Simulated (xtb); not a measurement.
**GFN1-xTB run of CH6AlFSi (SMILES F[CH2][AlH][SiH3])**

We compute a single-point energy of CH6AlFSi. 

Program for the calculation: xtb 6.7.1 later snapshot.

1 further run of the same task is left out (set aside as unsound or not needed).

**1. Starting point**

CH6AlFSi: 10 atoms, total charge 0, spin state singlet. SMILES: `F[CH2][AlH][SiH3]`. Geometry: a GFN2-xTB relaxation, a rough one for these elements and not checked as a minimum. This is one conformer, not always the lowest.

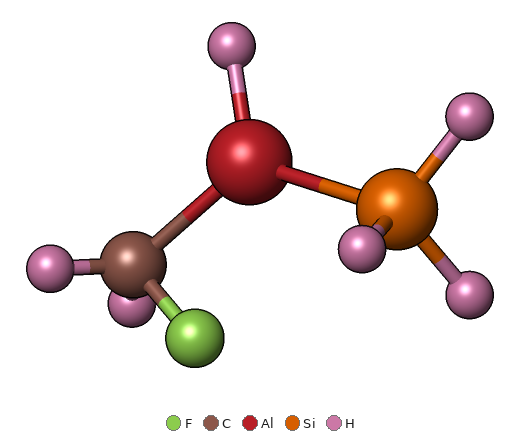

Viewed from a chosen angle; fluorine green, carbon brown, aluminium red, silicon orange, hydrogen pink.

**2. A single-point energy at GFN1-xTB**

Input file input.inp:

```
$chrg 0
$spin 0
$scc
   guess=gasteiger
$end
```

Input file geom.xyz:

```xyz
10
CH6AlFSi
F     -1.50228     0.71614     0.24344
C     -0.69533     1.91697     0.13814
Al     0.74591     0.51834    -0.10055
Si     0.39706    -1.87917    -0.09585
H     -1.15619     2.48957    -0.67531
H     -0.89031     2.46362     1.06890
H      2.14178     1.19283    -0.29048
H      1.64831    -2.64489    -0.30115
H     -0.16867    -2.41003     1.16534
H     -0.52029    -2.36339    -1.15249
```

On the command line:

```bash
$ xtb geom.xyz --gfn 1 --sp -I input.inp > xtb.out 2> xtb.err
```

What it wrote:

```text
* xtb version 6.7.1
[...]
          :  # basis functions                  40          :
[...]
          :  # electrons                        24          :
[...]
          :  Hamiltonian                  GFN1-xTB          :
[...]
          :  net charge                          0          :
          :  unpaired electrons                  0          :
[...]
   *** convergence criteria satisfied after 9 iterations ***
[...]
         ::                     SUMMARY                     ::
         :::::::::::::::::::::::::::::::::::::::::::::::::::::
         :: total energy             -13.586653927282 Eh    ::
         :: gradient norm              0.029057301808 Eh/a0 ::
         :: HOMO-LUMO gap              4.002625912876 eV    ::
         ::.................................................::
         :: SCC energy               -13.657651511164 Eh    ::
         :: -> electrostatic           0.025815757781 Eh    ::
         :: repulsion energy           0.073682094080 Eh    ::
         :: dispersion energy         -0.002684510198 Eh    ::
         :: halogen bond corr.         0.000000000000 Eh    ::
         :: add. restraining           0.000000000000 Eh    ::
         :: total charge              -0.000000000000 e     ::
         :::::::::::::::::::::::::::::::::::::::::::::::::::::
[...]
        12        2.0000           -0.4007438             -10.9048 (HOMO)
        13                         -0.2536500              -6.9022 (LUMO)
[...]
     #   Z sym  total        # sym  WBO       # sym  WBO       # sym  WBO
 ---------------------------------------------------------------------------
     1   9      1.113 --     2      0.800     3      0.240
     2   6      3.624 --     5      0.953     6      0.952     1      0.800
                             3      0.772
     3  13      2.979 --     4      0.920     7      0.787     2      0.772
                             1      0.240
     4  14      3.761 --     3      0.920     8      0.883    10      0.881
                             9      0.881
     5   1      1.011 --     2      0.953
     6   1      1.011 --     2      0.952
     7   1      0.968 --     3      0.787
     8   1      0.988 --     4      0.883
     9   1      0.989 --     4      0.881
    10   1      0.989 --     4      0.881
[...]
          | TOTAL ENERGY              -13.586653927282 Eh   |
          | GRADIENT NORM               0.029057301808 Eh/α |
          | HOMO-LUMO GAP               4.002625912876 eV   |
           -------------------------------------------------
[...]
```

Standard error:

```text
normal termination of xtb
```

Run time: 0.026 s. Hardware: 1 thread of Arm Neoverse V1, shared host.

**3. What came out**

At GFN1-xTB:

| quantity | value |
| --- | --- |
| total energy | -13.58665 Eh |
| dipole moment | 0.73 D |
| HOMO energy | -10.90 eV |
| LUMO energy | -6.90 eV |
| HOMO–LUMO gap | 4.00 eV |
| dispersion energy | -7.05 kJ/mol |

**Reading.** Mulliken charges run from -0.28 on F1 to +0.31 on Al3.
